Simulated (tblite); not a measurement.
**C4H3F2O2: geometry relaxation (part 1 of 3)**

C4H3F2O2, multiplicity 2, computed with GFN2-xTB geometry optimisation, gas phase (tblite 0.8.0).

It belongs to a series of runs on one base structure; here: H removed from sp3 C.

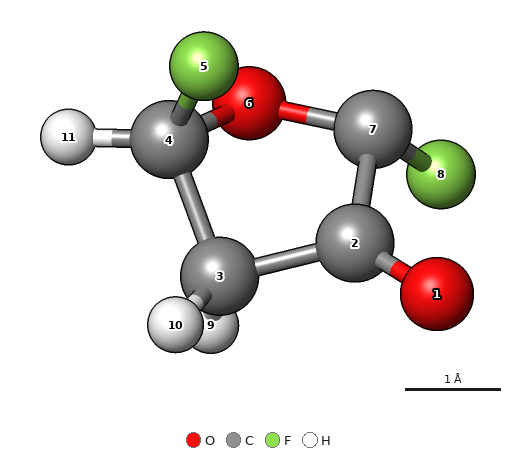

The input geometry (ball-and-stick view, seen at a tilt; atoms are numbered from 1 in the order of the input). Bond lengths as drawn: C–C 1.47 to 1.54 Å, C–F 1.39 to 1.41 Å, C–H 1.09 to 1.11 Å and C–O 1.24 to 1.41 Å.

**Summary**

```csv
quantity,value
outcome,converged
total energy,−751.9610 eV
hardware,"1 CPU thread, shared host"
peak memory,0.18 GiB
```

**Input**
```
{"job": {"kind": "relax", "xc": "GFN2-xTB", "basis": "xTB"}, "charge": 0, "multiplicity": 2}
O      0.621700    -1.831600     1.313900
C      0.436300    -0.878300     0.550900
C     -0.777300    -0.501900    -0.197900
C     -0.587800     1.028600    -0.111900
F     -0.505700     1.408500     1.239400
O      0.706100     1.089700    -0.623200
C      1.443900     0.186200     0.177400
F      2.340400    -0.440100    -0.683100
H     -0.609800    -0.801800    -1.249500
H     -1.726800    -0.829200     0.237800
H     -1.335600     1.572600    -0.679600
```

The first line tells a small driver script what to run in tblite; the rest is the geometry in Å.

Run as:
```bash
OMP_NUM_THREADS=1 python <driver script> task.json out
```

**What the program printed**
```
step      E/eV     max force
  0    -750.51455    4.611
  1    -750.68929    6.459
  2    -750.97142    1.338
  3    -751.07801    1.049
  4    -751.22663    0.988
  5    -751.28702    0.763
  6    -751.38712    0.683
  7    -751.44312    0.673
  8    -751.47563    0.470
  9    -751.50511    0.405
 10    -751.53725    0.439
 11    -751.58049    0.667
 12    -751.62813    0.774
 13    -751.67138    0.879
 14    -751.71385    0.771
 15    -751.75977    0.507
 16    -751.79811    0.631
 17    -751.83144    0.442
 18    -751.85612    0.431
 19    -751.87726    0.540
 20    -751.89344    0.521
 21    -751.90546    0.346
 22    -751.91293    0.285
 23    -751.91932    0.187
 24    -751.92349    0.175
 25    -751.92600    0.174
 26    -751.92884    0.149
 27    -751.93211    0.176
 28    -751.93492    0.151
 29    -751.93719    0.142
 30    -751.93957    0.146
 31    -751.94293    0.241
 32    -751.94689    0.232
 33    -751.95022    0.250
 34    -751.95219    0.146
 35    -751.95349    0.119
 36    -751.95459    0.103
 37    -751.95643    0.105
 38    -751.95767    0.097
 39    -751.95869    0.096
 40    -751.95943    0.076
 41    -751.96004    0.067
 42    -751.96043    0.050
 43    -751.96068    0.040
 44    -751.96083    0.055
 45    -751.96093    0.053
 46    -751.96099    0.035
 47    -751.96101    0.016
 48    -751.96102    0.008
```

**Trajectory as extended XYZ (Å, eV, eV/Å), 49 frames, from step=0 to step=48**
```
11
Properties=species:S:1:pos:R:3:forces:R:3 step=0 energy=-750.51455
O     0.6217   -1.8316    1.3139   -0.5450   2.3390  -2.0540
C     0.4363   -0.8783    0.5509    1.5740  -2.9170   3.2050
C    -0.7773   -0.5019   -0.1979   -1.3800   0.5900   0.2700
C    -0.5878    1.0286   -0.1119    0.8320  -1.1780   0.2700
F    -0.5057    1.4085    1.2394   -0.7720   0.0580  -1.1860
O     0.7061    1.0897   -0.6232    0.9200   0.8400   1.0210
C     1.4439    0.1862    0.1774   -0.6490  -1.0900  -3.0990
F     2.3404   -0.4401   -0.6831   -0.0100   1.0220   1.1660
H    -0.6098   -0.8018   -1.2495   -0.4620   0.0450   0.4140
H    -1.7268   -0.8292    0.2378    0.2540  -0.2930  -0.2150
H    -1.3356    1.5726   -0.6796    0.2380   0.5840   0.2080
11
Properties=species:S:1:pos:R:3:forces:R:3 step=1 energy=-750.68929
O     0.6139   -1.7982    1.2846    0.9420  -5.0340   3.9360
C     0.4587   -0.9199    0.5966   -0.7450   5.1230  -3.8490
C    -0.7970   -0.4934   -0.1941    0.1010   0.0610   0.3360
C    -0.5759    1.0118   -0.1081    0.0750  -0.3830  -0.2260
F    -0.5167    1.4093    1.2224   -0.6580   0.0770  -0.6490
O     0.7193    1.1017   -0.6086    0.3730   0.6470   0.4790
C     1.4347    0.1706    0.1331   -0.6820  -0.9410  -1.1000
F     2.3402   -0.4255   -0.6665    0.7300   0.4250   0.1840
H    -0.6164   -0.8011   -1.2436   -0.4650   0.0500   0.5230
H    -1.7232   -0.8334    0.2347   -0.2730  -0.3050  -0.0040
H    -1.3322    1.5810   -0.6766    0.6010   0.2800   0.3710
11
Properties=species:S:1:pos:R:3:forces:R:3 step=2 energy=-750.97142
O     0.6188   -1.8274    1.3062    0.1080   0.0870  -0.0180
C     0.4611   -0.8932    0.5820   -0.0280  -0.2560   0.0670
C    -0.8037   -0.4897   -0.1898    0.3960  -0.0460   0.2750
C    -0.5707    1.0022   -0.1085   -0.3120   0.2100  -0.3730
F    -0.5264    1.4102    1.2106   -0.5930   0.1090  -0.3860
O     0.7274    1.1116   -0.5990    0.2430   0.5920   0.2470
C     1.4254    0.1568    0.1071   -0.7810  -0.9010  -0.6060
F     2.3463   -0.4164   -0.6586    1.1430   0.2980  -0.0890
H    -0.6228   -0.8005   -1.2370   -0.4650   0.0160   0.4500
H    -1.7240   -0.8376    0.2335   -0.3740  -0.2930   0.1000
H    -1.3259    1.5865   -0.6724    0.6630   0.1840   0.3340
11
Properties=species:S:1:pos:R:3:forces:R:3 step=3 energy=-751.07801
O     0.6215   -1.8330    1.3106    0.0740   0.4290  -0.2580
C     0.4636   -0.8919    0.5824   -0.0530  -0.7160   0.1700
C    -0.8015   -0.4884   -0.1835    0.0010  -0.1330   0.3220
C    -0.5728    1.0006   -0.1143   -0.0610   0.2400  -0.1750
F    -0.5405    1.4124    1.1985   -0.5470   0.1570  -0.1570
O     0.7354    1.1259   -0.5903    0.0760   0.2490   0.1960
C     1.4087    0.1359    0.0838   -0.3100  -0.6660  -0.4950
F     2.3669   -0.4070   -0.6557    0.9890   0.3480  -0.0160
H    -0.6332   -0.7999   -1.2268   -0.3980  -0.0540   0.2960
H    -1.7301   -0.8442    0.2344   -0.1600  -0.1490   0.0580
H    -1.3126    1.5922   -0.6652    0.3900   0.2950   0.0580
11
Properties=species:S:1:pos:R:3:forces:R:3 step=4 energy=-751.22663
O     0.6302   -1.8420    1.3197    0.0840   0.5280  -0.3600
C     0.4668   -0.9007    0.5802   -0.1360  -0.9790   0.0030
C    -0.8072   -0.4892   -0.1616   -0.2310  -0.0390   0.0310
C    -0.5715    1.0000   -0.1257    0.1050   0.1950   0.2100
F    -0.5824    1.4214    1.1721   -0.3750   0.2750   0.3990
O     0.7522    1.1557   -0.5666   -0.0550  -0.6860   0.1310
C     1.3754    0.0804    0.0212    0.6160  -0.0420  -0.3950
F     2.4280   -0.3768   -0.6463    0.4620   0.4600   0.2220
H    -0.6631   -0.8012   -1.2012   -0.3020  -0.1810   0.0530
H    -1.7415   -0.8589    0.2362   -0.0970   0.0460   0.1890
H    -1.2813    1.6140   -0.6540   -0.0700   0.4230  -0.4830
11
Properties=species:S:1:pos:R:3:forces:R:3 step=5 energy=-751.28702
O     0.6364   -1.8441    1.3228    0.0890   0.3100  -0.2490
C     0.4652   -0.9131    0.5746    0.0330  -0.6150  -0.2720
C    -0.8119   -0.4894   -0.1524   -0.3640  -0.0150   0.0060
C    -0.5700    1.0021   -0.1275    0.0160   0.1540   0.3140
F    -0.6067    1.4297    1.1666   -0.2660   0.2760   0.4720
O     0.7594    1.1577   -0.5538   -0.0930  -0.7570   0.0010
C     1.3702    0.0554   -0.0134    0.5670  -0.0360  -0.0490
F     2.4615   -0.3562   -0.6382    0.3790   0.4150   0.1980
H    -0.6813   -0.8045   -1.1887   -0.2670  -0.2090  -0.0880
H    -1.7491   -0.8650    0.2405   -0.0230   0.1530   0.2260
H    -1.2682    1.6300   -0.6564   -0.0700   0.3250  -0.5580
11
Properties=species:S:1:pos:R:3:forces:R:3 step=6 energy=-751.38712
O     0.6503   -1.8459    1.3260    0.0710  -0.0730  -0.1130
C     0.4651   -0.9420    0.5527    0.2280  -0.0160  -0.5410
C    -0.8276   -0.4898   -0.1352   -0.2820   0.0840  -0.1170
C    -0.5704    1.0097   -0.1240   -0.1600   0.0100   0.3710
F    -0.6568    1.4512    1.1669   -0.0360   0.1990   0.3040
O     0.7707    1.1458   -0.5320   -0.1580  -0.6580  -0.0900
C     1.3689    0.0061   -0.0730    0.5170  -0.0250   0.2120
F     2.5336   -0.3097   -0.6206   -0.0450   0.3680   0.3220
H    -0.7211   -0.8154   -1.1685   -0.2480  -0.1650  -0.2210
H    -1.7641   -0.8723    0.2543    0.0150   0.2690   0.3400
H    -1.2432    1.6649   -0.6726    0.0970   0.0070  -0.4680
11
Properties=species:S:1:pos:R:3:forces:R:3 step=7 energy=-751.44312
O     0.6603   -1.8460    1.3238    0.0340  -0.2810  -0.0790
C     0.4686   -0.9633    0.5292    0.2850   0.2930  -0.5350
C    -0.8406   -0.4885   -0.1278   -0.1340   0.0610  -0.1220
C    -0.5750    1.0159   -0.1149   -0.1640  -0.1510   0.2330
F    -0.6886    1.4688    1.1740    0.1030   0.1020   0.0430
O     0.7741    1.1240   -0.5205   -0.1600  -0.2680  -0.1310
C     1.3798   -0.0242   -0.1051    0.0610  -0.0290   0.3820
F     2.5777   -0.2734   -0.6033   -0.0890   0.2590   0.3000
H    -0.7512   -0.8255   -1.1601   -0.2620  -0.0580  -0.2170
H    -1.7743   -0.8715    0.2707    0.0770   0.3030   0.3780
H    -1.2253    1.6864   -0.6922    0.2500  -0.2310  -0.2510
11
Properties=species:S:1:pos:R:3:forces:R:3 step=8 energy=-751.47563
O     0.6656   -1.8468    1.3176    0.0020  -0.3400  -0.1280
C     0.4750   -0.9744    0.5094    0.1620   0.2580  -0.3060
C    -0.8490   -0.4871   -0.1269   -0.0020  -0.0130  -0.0860
C    -0.5805    1.0173   -0.1056   -0.0870  -0.2040   0.0190
F    -0.7026    1.4801    1.1802    0.1560   0.0210  -0.1350
O     0.7719    1.1056   -0.5175   -0.1060   0.0380  -0.1200
C     1.3883   -0.0386   -0.1129   -0.1850   0.0810   0.3150
F     2.5991   -0.2497   -0.5888   -0.0570   0.1850   0.2840
H    -0.7719   -0.8320   -1.1603   -0.2900   0.0390  -0.1430
H    -1.7783   -0.8648    0.2871    0.1130   0.2690   0.3690
H    -1.2120    1.6932   -0.7083    0.2950  -0.3340  -0.0690
11
Properties=species:S:1:pos:R:3:forces:R:3 step=9 energy=-751.50511
O     0.6685   -1.8507    1.3066   -0.0200  -0.3400  -0.2040
C     0.4826   -0.9810    0.4908   -0.0450   0.0800  -0.0010
C    -0.8548   -0.4867   -0.1297    0.0890  -0.1000  -0.0020
C    -0.5863    1.0144   -0.0976    0.0550  -0.1870  -0.1930
F    -0.7067    1.4886    1.1842    0.1580  -0.0560  -0.2600
O     0.7664    1.0900   -0.5197   -0.0200   0.2950  -0.0920
C     1.3940   -0.0426   -0.1075   -0.3040   0.2020   0.1610
F     2.6095   -0.2299   -0.5721    0.0380   0.1300   0.2580
H    -0.7918   -0.8360   -1.1654   -0.3160   0.1120  -0.0410
H    -1.7779   -0.8527    0.3076    0.1310   0.1890   0.3230
H    -1.1982    1.6895   -0.7231    0.2340  -0.3260   0.0520
11
Properties=species:S:1:pos:R:3:forces:R:3 step=10 energy=-751.53725
O     0.6706   -1.8610    1.2898   -0.0290  -0.2740  -0.3140
C     0.4896   -0.9868    0.4731   -0.2700  -0.1650   0.3050
C    -0.8594   -0.4884   -0.1330    0.1490  -0.1670   0.0840
C    -0.5905    1.0073   -0.0931    0.2080  -0.0830  -0.3560
F    -0.7060    1.4955    1.1833    0.1350  -0.1250  -0.3200
O     0.7600    1.0796   -0.5246    0.0910   0.4030  -0.0280
C     1.3949   -0.0406   -0.0971   -0.1650   0.3200  -0.0780
F     2.6185   -0.2077   -0.5495    0.0110   0.1000   0.2830
H    -0.8179   -0.8375   -1.1724   -0.3250   0.1440   0.0790
H    -1.7739   -0.8358    0.3351    0.1270   0.0830   0.2570
H    -1.1805    1.6782   -0.7375    0.0690  -0.2350   0.0880
11
Properties=species:S:1:pos:R:3:forces:R:3 step=11 energy=-751.58049
O     0.6724   -1.8826    1.2611   -0.0150  -0.1740  -0.4110
C     0.4942   -0.9946    0.4547   -0.3740  -0.3020   0.4630
C    -0.8632   -0.4938   -0.1364    0.1430  -0.1840   0.1920
C    -0.5915    0.9953   -0.0938    0.3520   0.0660  -0.4480
F    -0.7000    1.5014    1.1751    0.0810  -0.1800  -0.3140
O     0.7529    1.0738   -0.5326    0.2330   0.4430   0.0350
C     1.3942   -0.0294   -0.0824   -0.1270   0.2340  -0.1820
F     2.6263   -0.1769   -0.5125    0.1020   0.0620   0.2640
H    -0.8587   -0.8365   -1.1815   -0.3040   0.1230   0.2380
H    -1.7646   -0.8105    0.3776    0.1280  -0.0470   0.1370
H    -1.1566    1.6565   -0.7554   -0.2190  -0.0400   0.0270
11
Properties=species:S:1:pos:R:3:forces:R:3 step=12 energy=-751.62813
O     0.6774   -1.9175    1.2208    0.0070   0.0000  -0.5390
C     0.4961   -1.0090    0.4331   -0.3930  -0.4120   0.5240
C    -0.8695   -0.5028   -0.1329    0.1210  -0.0950   0.1800
C    -0.5866    0.9814   -0.1021    0.3330   0.2730  -0.4540
F    -0.7011    1.5090    1.1561    0.0530  -0.2020  -0.2300
O     0.7519    1.0756   -0.5370    0.3680   0.1930   0.1480
C     1.3865   -0.0251   -0.0798    0.4750   0.1930  -0.3620
F     2.6523   -0.1276   -0.4569   -0.3540   0.0100   0.3970
H    -0.9237   -0.8349   -1.1836   -0.2300   0.0500   0.4240
H    -1.7532   -0.7815    0.4356    0.1560  -0.1410   0.0060
H    -1.1247    1.6351   -0.7794   -0.5360   0.1300  -0.0940
11
Properties=species:S:1:pos:R:3:forces:R:3 step=13 energy=-751.67138
O     0.6797   -1.9552    1.1747    0.0640   0.0830  -0.4780
C     0.4904   -1.0179    0.4246   -0.0400  -0.1250   0.1580
C    -0.8697   -0.5129   -0.1302    0.0060   0.1460   0.2020
C    -0.5755    0.9706   -0.1199    0.2290   0.2900  -0.2810
F    -0.6890    1.5071    1.1329   -0.0290  -0.1230  -0.0770
O     0.7559    1.0848   -0.5434    0.3860   0.0740   0.1080
C     1.3873   -0.0059   -0.0698   -0.1150  -0.3310   0.0280
F     2.6523   -0.0920   -0.4005    0.2260  -0.0690   0.2300
H    -0.9803   -0.8296   -1.1820   -0.1350  -0.0920   0.5280
H    -1.7353   -0.7548    0.4873    0.1710  -0.1910  -0.1440
H    -1.1105    1.6085   -0.7995   -0.7630   0.3390  -0.2740
11
Properties=species:S:1:pos:R:3:forces:R:3 step=14 energy=-751.71385
O     0.6882   -1.9887    1.1342    0.0660   0.1240  -0.4510
C     0.4869   -1.0328    0.4111    0.0850  -0.0500  -0.0280
C    -0.8755   -0.5177   -0.1171    0.0530   0.3440  -0.0010
C    -0.5634    0.9681   -0.1388   -0.0490   0.3750  -0.1660
F    -0.7004    1.5111    1.1087   -0.0020  -0.0280   0.0190
O     0.7716    1.0939   -0.5366    0.2430  -0.2780   0.1520
C     1.3811   -0.0193   -0.0884    0.6440  -0.1880  -0.0310
F     2.6844   -0.0465   -0.3441   -0.4900  -0.1930   0.3650
H    -1.0439   -0.8305   -1.1623   -0.0220  -0.1930   0.5350
H    -1.7241   -0.7408    0.5306    0.1630  -0.1390  -0.1380
H    -1.0996    1.6058   -0.8233   -0.6910   0.2270  -0.2550
11
Properties=species:S:1:pos:R:3:forces:R:3 step=15 energy=-751.75977
O     0.6934   -2.0080    1.1027    0.0790  -0.0660  -0.2390
C     0.4823   -1.0368    0.4095    0.2650   0.2270  -0.3680
C    -0.8741   -0.5140   -0.1082    0.1110   0.4700  -0.0690
C    -0.5532    0.9754   -0.1589   -0.2530   0.2680   0.0130
F    -0.7017    1.5076    1.0923   -0.0060   0.1360   0.0760
O     0.7891    1.1015   -0.5305   -0.0300  -0.3550   0.0600
C     1.3856   -0.0266   -0.0961    0.2550  -0.1320   0.1300
F     2.6880   -0.0330   -0.3083   -0.1480  -0.2710   0.2910
H    -1.0749   -0.8326   -1.1370    0.0330  -0.3030   0.2680
H    -1.7120   -0.7391    0.5466    0.0670  -0.0390  -0.0140
H    -1.1171    1.6084   -0.8381   -0.3750   0.0660  -0.1470
```

Time and hardware: the GFN2-xTB geometry optimisation behind this (11 atoms in its input) took 0.24 s of wall time on one thread of Arm Neoverse V1. The machine was shared, so the time is rough.
